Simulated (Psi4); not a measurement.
**Geometry relaxation, with input and output: SiH (charge −1) (part 1 of 2)**

SiH, charge −1, computed with PBE/def2-SVPD, RKS (Psi4 1.11).

The geometry was optimised with PBE/def2-SVPD.

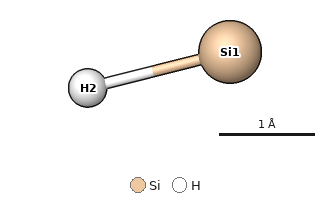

*The input geometry (ball-and-stick view, seen at an oblique angle; atoms are numbered from 1 in the order of the input).*

Bond lengths as drawn: H–Si 1.55 Å.

### The input (run.py)
```python
import psi4

psi4.set_memory('1600 MB')
psi4.set_num_threads(1)
psi4.set_output_file('output.dat', False)

mol = psi4.geometry("""
-1 1
Si
H 1 1.553657
symmetry c1
""")

psi4.set_options({
    'basis': 'def2-SVPD',
    'geom_maxiter': 50,
    'level_shift': 0.3,
    'level_shift_cutoff': 1e-09,
    'd_convergence': 1e-06,
    'maxiter': 150,
})

energy_value, wavefunction = psi4.optimize('pbe', molecule=mol, return_wfn=True)
print(f'pbe energy: {energy_value:.10f} Eh')
mol.save_xyz_file('final.xyz', False)
for k, v in sorted(psi4.core.scalar_variables().items()):
    print(f'{k:45s} {v:18.10f}')
```

Launched with:
```bash
python run.py
```

### The program's output
```
Psi4 1.11 release

gradient() will perform analytic gradient computation.

   => Loading Basis Set <=

    Name: DEF2-SVPD
    Role: ORBITAL
    Keyword: BASIS

         ---------------------------------------------------------
                                   SCF
                              RKS Reference
                        1 Threads,   1525 MiB Core
         ---------------------------------------------------------

  ==> Geometry <==

    Molecular point group: c1
    Full point group: C_inf_v

    Geometry (in Angstrom), charge = -1, multiplicity = 1:

       Center              X                  Y                   Z               Mass
    ------------   -----------------  -----------------  -----------------  -----------------
         SI           0.000000000000     0.000000000000    -0.054022005760    27.976926534650
         H            0.000000000000     0.000000000000     1.499634994240     1.007825032230

  Running in c1 symmetry.

  Rotational constants: A = ************  B =      7.17911  C =      7.17911 [cm^-1]
  Rotational constants: A = ************  B = 215224.32079  C = 215224.32079 [MHz]
  Nuclear repulsion =    4.768414746227771

  Charge       = -1
  Multiplicity = 1
  Electrons    = 16
  Nalpha       = 8
  Nbeta        = 8

  ==> Algorithm <==

  SCF Algorithm Type is DF.
  DIIS enabled.
  MOM disabled.
  Fractional occupation disabled.
  Guess Type is SAD.
  Energy threshold   = 1.00e-08
  Density threshold  = 1.00e-06
  Integral threshold = 1.00e-12

  ==> Primary Basis <==

  Basis Set: DEF2-SVPD
    Blend: DEF2-SVPD
    Number of shells: 14
    Number of basis functions: 32
    Number of Cartesian functions: 34
    Spherical Harmonics?: true
    Max angular momentum: 2

  ==> DFT Potential <==

   => LibXC <=

    Version 7.1.2

   => Composite Functional: PBE <=

    PBE GGA Exchange-Correlation Functional

    Deriv               =              1
    GGA                 =           TRUE
    Meta                =          FALSE

    Exchange Hybrid     =          FALSE
    MP2 Hybrid          =          FALSE

   => Exchange Functionals <=

    1.0000     XC_GGA_X_PBE

   => Correlation Functionals <=

    1.0000     XC_GGA_C_PBE

   => LibXC Density Thresholds  <==

    XC_GGA_C_PBE:  1.00E-12
    XC_GGA_X_PBE:  1.00E-15

   => Molecular Quadrature <=

    Radial Scheme          =       TREUTLER
    Pruning Scheme         =           NONE
    Nuclear Scheme         =       TREUTLER

    Blocking Scheme        =         OCTREE
    BS radius alpha        =              1
    Pruning alpha          =              1
    Radial Points          =             75
    Spherical Points       =            302
    Total Points           =          43736
    Total Blocks           =            399
    Max Points             =            255
    Max Functions          =             32
    Weights Tolerance      =       1.00E-15

   => Loading Basis Set <=

    Name: (DEF2-SVPD AUX)
    Role: JKFIT
    Keyword: DF_BASIS_SCF

  ==> Integral Setup <==

  DFHelper Memory: AOs need 0.001 GiB; user supplied 1.079 GiB.
  SCF_SUBTYPE=INCORE selected. In-core MEM_DF algorithm will be used.
  Using in-core AOs.

  ==> MemDFJK: Density-Fitted J/K Matrices <==

    J tasked:                   Yes
    K tasked:                    No
    wK tasked:                   No
    Memory [MiB]:              1104
    Algorithm:                 Core
    Schwarz Cutoff:           1E-12
    Mask sparsity (%):       0.0000
    Fitting Condition:        1E-10

   => Auxiliary Basis Set <=

  Basis Set: (DEF2-SVPD AUX)
    Blend: DEF2-UNIVERSAL-JKFIT
    Number of shells: 44
    Number of basis functions: 146
    Number of Cartesian functions: 175
    Spherical Harmonics?: true
    Max angular momentum: 4

  Cached 100.0% of DFT collocation blocks in 0.039 [GiB].

  Minimum eigenvalue in the overlap matrix is 2.8569034654E-03.
  Reciprocal condition number of the overlap matrix is 7.4117948891E-04.
    Using symmetric orthogonalization.

  ==> Pre-Iterations <==

  SCF Guess: Superposition of Atomic Densities via on-the-fly atomic UHF (no occupation information).

   -------------------------
    Irrep   Nso     Nmo
   -------------------------
     A         32      32
   -------------------------
    Total      32      32
   -------------------------

  ==> Iterations <==

                           Total Energy        Delta E     RMS |[F,P]|

   @DF-RKS iter SAD:  -289.42741582343740   -2.89427e+02   0.00000e+00
   @DF-RKS iter   1:  -289.63056512941364   -2.03149e-01   9.36476e-03 DIIS/ADIIS/SHIFT
   @DF-RKS iter   2:  -289.72337710463910   -9.28120e-02   2.55137e-03 DIIS/ADIIS/SHIFT
   @DF-RKS iter   3:  -289.72613010762745   -2.75300e-03   6.82141e-04 DIIS/ADIIS/SHIFT
   @DF-RKS iter   4:  -289.72657420523950   -4.44098e-04   2.40107e-04 DIIS/ADIIS/SHIFT
   @DF-RKS iter   5:  -289.72663975683957   -6.55516e-05   8.93742e-05 DIIS/SHIFT
   @DF-RKS iter   6:  -289.72665252147920   -1.27646e-05   3.73693e-05 DIIS/SHIFT
   @DF-RKS iter   7:  -289.72665570257868   -3.18110e-06   1.82775e-05 DIIS/SHIFT
   @DF-RKS iter   8:  -289.72665670049645   -9.97918e-07   1.08750e-05 DIIS/SHIFT
   @DF-RKS iter   9:  -289.72665707236132   -3.71865e-07   6.62355e-06 DIIS/SHIFT
   @DF-RKS iter  10:  -289.72665721383169   -1.41470e-07   4.19720e-06 DIIS/SHIFT
   @DF-RKS iter  11:  -289.72665726947679   -5.56451e-08   2.68321e-06 DIIS/SHIFT
   @DF-RKS iter  12:  -289.72665729169483   -2.22180e-08   1.69787e-06 DIIS/SHIFT
   @DF-RKS iter  13:  -289.72665730054530   -8.85046e-09   1.07693e-06 DIIS/SHIFT
   @DF-RKS iter  14:  -289.72665730408778   -3.54248e-09   6.82609e-07 DIIS/SHIFT
  Energy and wave function converged.

  ==> Post-Iterations <==

   Electrons on quadrature grid:
      Ntotal   =   15.9999999433 ; deviation = -5.668e-08

    Orbital Energies [Eh]
    ---------------------

    Doubly Occupied:

       1A    -65.140489     2A     -4.789676     3A     -3.213294
       4A     -3.202767     5A     -3.196362     6A     -0.159097
       7A      0.013642     8A      0.127272

    Virtual:

       9A      0.402870    10A      0.486857    11A      0.541820
      12A      0.583189    13A      0.592691    14A      0.593182
      15A      0.598105    16A      0.647780    17A      0.705337
      18A      0.756023    19A      0.765020    20A      0.869828
      21A      0.933165    22A      0.954222    23A      1.027587
      24A      1.086558    25A      1.096884    26A      1.102000
      27A      1.108759    28A      1.233429    29A      1.415215
      30A      2.175828    31A      2.185637    32A      2.528077

    Final Occupation by Irrep:
              A
    DOCC [     8 ]
    NA   [     8 ]
    NB   [     8 ]

  @DF-RKS Final Energy:  -289.72665730408778

   => Energetics <=

    Nuclear Repulsion Energy =              4.7684147462277711
    One-Electron Energy =                -414.8245201451574076
    Two-Electron Energy =                 141.5481307214473645
    DFT Exchange-Correlation Energy =     -21.2186826266055313
    Empirical Dispersion Energy =           0.0000000000000000
    VV10 Nonlocal Energy =                  0.0000000000000000
    Total Energy =                       -289.7266573040877802

Computation Completed

Properties will be evaluated at   0.000000,   0.000000,   0.000000 [a0]

Properties computed using the SCF density matrix

 Multipole Moments:

 ------------------------------------------------------------------------------------
     Multipole            Electronic (a.u.)      Nuclear  (a.u.)        Total (a.u.)
 ------------------------------------------------------------------------------------

 L = 1.  Multiply by 2.5417464519 to convert [e a0] to [Debye]
 Dipole X            :          0.0000000            0.0000000            0.0000000
 Dipole Y            :         -0.0000000            0.0000000           -0.0000000
 Dipole Z            :         -1.4805763            1.4046843           -0.0758920
 Magnitude           :                                                    0.0758920

 ------------------------------------------------------------------------------------

	total time  =          4 seconds =       0.07 minutes

         ------------------------------------------------------------
                                   SCF GRAD
         ------------------------------------------------------------

  ==> Geometry <==

    Molecular point group: c1
    Full point group: C_inf_v

    Geometry (in Angstrom), charge = -1, multiplicity = 1:

       Center              X                  Y                   Z               Mass
    ------------   -----------------  -----------------  -----------------  -----------------
         SI           0.000000000000     0.000000000000    -0.054022005760    27.976926534650
         H            0.000000000000     0.000000000000     1.499634994240     1.007825032230

  Nuclear repulsion =    4.768414746227771

  ==> Basis Set <==

  Basis Set: DEF2-SVPD
    Blend: DEF2-SVPD
    Number of shells: 14
    Number of basis functions: 32
    Number of Cartesian functions: 34
    Spherical Harmonics?: true
    Max angular momentum: 2

  ==> DFJKGrad: Density-Fitted SCF Gradients <==

    Gradient:                    1
    J tasked:                  Yes
    K tasked:                   No
    wK tasked:                  No
    Integrals threads:           1
    Memory [MiB]:             1144
    Schwarz Cutoff:          1E-12
    Fitting Condition:       1E-10

   => Auxiliary Basis Set <=

  Basis Set: (DEF2-SVPD AUX)
    Blend: DEF2-UNIVERSAL-JKFIT
    Number of shells: 44
    Number of basis functions: 146
    Number of Cartesian functions: 175
    Spherical Harmonics?: true
    Max angular momentum: 4

   => Molecular Quadrature <=

    Radial Scheme          =       TREUTLER
    Pruning Scheme         =           NONE
    Nuclear Scheme         =       TREUTLER

    Blocking Scheme        =         OCTREE
    BS radius alpha        =              1
    Pruning alpha          =              1
    Radial Points          =             75
    Spherical Points       =            302
    Total Points           =          43736
    Total Blocks           =            399
    Max Points             =            255
    Max Functions          =             32
    Weights Tolerance      =       1.00E-15

  -Total Gradient:
     Atom            X                  Y                   Z
    ------   -----------------  -----------------  -----------------
       1        0.000000000073    -0.000000000013     0.007078245687
       2       -0.000000000073     0.000000000013    -0.007077147083

	total time  =          0 seconds =       0.00 minutes

    			-----------------------------------------

    			 OPTKING 3.0: for geometry optimizations

    			        with contributions from

    			-----------------------------------------

	                            ===> Fragment 1 <==

	 Z (Atomic Numbers)          Masses                          Geom
	      14.000000            27.976927          0.00000000  0.00000000 -0.10208680
	       1.000000             1.007825          0.00000000  0.00000000  2.83389943

	 - Coordinate -           - BOHR/RAD -       - ANG/DEG -
	 R(1,2)           =         2.935986           1.553657

	        --- Internal Coordinate Step in ANG or DEG, aJ/ANG or AJ/DEG ---
	-------------------------------------------------------------------------------
	           Coordinate      Previous         Force          Change          New
	           ----------      --------        ------          ------        ------
	               R(1,2)       1.55366        0.05831        0.02541       1.57906
	-------------------------------------------------------------------------------

	                                 ==> Convergence Check <==

	Measures of convergence in internal coordinates in au.

	Criteria marked as inactive (o), active & met (*), and active & unmet ( ).

	----------------------------------------------------------------------------------------------~
	   Step    Total Energy     Delta E     Max Force     RMS Force      Max Disp      RMS Disp   ~
	----------------------------------------------------------------------------------------------~
	  Convergence Criteria     1.00e-06 *    3.00e-04 *             o    1.20e-03 *             o~
	----------------------------------------------------------------------------------------------~
	     1    -289.72665730   -2.90e+02      7.08e-03      7.08e-03 o    4.80e-02      4.80e-02 o  ~
	----------------------------------------------------------------------------------------------

Next Geometry in Ang
	Fragment 1 (Ang)

	   Si   0.0000000000   0.0000000000  -0.0667254238
	    H   0.0000000000   0.0000000000   1.5123384123

    Structure for next step:
    Molecular point group: c1
    Full point group: C_inf_v

    Geometry (in Angstrom), charge = -1, multiplicity = 1:

    SI
    H             1    1.579064

gradient() will perform analytic gradient computation.

  ==> Geometry <==

    Molecular point group: c1
    Full point group: C_inf_v

    Geometry (in Angstrom), charge = -1, multiplicity = 1:

       Center              X                  Y                   Z               Mass
    ------------   -----------------  -----------------  -----------------  -----------------
         SI           0.000000000000     0.000000000000    -0.054905423558    27.976926534650
         H            0.000000000000     0.000000000000     1.524158412534     1.007825032230

  Running in c1 symmetry.

  Rotational constants: A = ************  B =      6.94995  C =      6.94995 [cm^-1]
  Rotational constants: A = ************  B = 208354.20190  C = 208354.20190 [MHz]
  Nuclear repulsion =    4.691691862006014

  Charge       = -1
  Multiplicity = 1
  Electrons    = 16
  Nalpha       = 8
  Nbeta        = 8

  ==> Algorithm <==

  SCF Algorithm Type is DF.
  DIIS enabled.
  MOM disabled.
  Fractional occupation disabled.
  Guess Type is READ.
  Energy threshold   = 1.00e-08
  Density threshold  = 1.00e-06
  Integral threshold = 1.00e-12

   => Molecular Quadrature <=

    Radial Scheme          =       TREUTLER
    Pruning Scheme         =           NONE
    Nuclear Scheme         =       TREUTLER

    Blocking Scheme        =         OCTREE
    BS radius alpha        =              1
    Pruning alpha          =              1
    Radial Points          =             75
    Spherical Points       =            302
    Total Points           =          43740
    Total Blocks           =            399
    Max Points             =            256
    Max Functions          =             32
    Weights Tolerance      =       1.00E-15

   => Loading Basis Set <=

    Name: DEF2-SVPD
    Role: ORBITAL
    Keyword: BASIS

  Reading orbitals from file scr/output.default.13191.180.npy, no projection.

   => Auxiliary Basis Set <=

  Basis Set: (DEF2-SVPD AUX)
    Blend: DEF2-UNIVERSAL-JKFIT
    Number of shells: 44
    Number of basis functions: 146
    Number of Cartesian functions: 175
    Spherical Harmonics?: true
    Max angular momentum: 4

  Cached 100.0% of DFT collocation blocks in 0.039 [GiB].

  Minimum eigenvalue in the overlap matrix is 3.0019742404E-03.
  Reciprocal condition number of the overlap matrix is 7.8166485084E-04.
    Using symmetric orthogonalization.

  ==> Pre-Iterations <==

  SCF Guess: Orbitals guess was supplied from a previous computation.

   -------------------------------------------------------
    Irrep   Nso     Nmo     Nalpha   Nbeta   Ndocc  Nsocc
   -------------------------------------------------------
     A         32      32       8       8       8       0
   -------------------------------------------------------
    Total      32      32       8       8       8       0
   -------------------------------------------------------

  ==> Iterations <==

                           Total Energy        Delta E     RMS |[F,P]|
```

Cost: the Psi4 run behind this (2 atoms in its input) needed 14 s of wall time on one thread of Intel Xeon at 2.5 GHz (Skylake/Cascade Lake). The host was shared with other jobs.
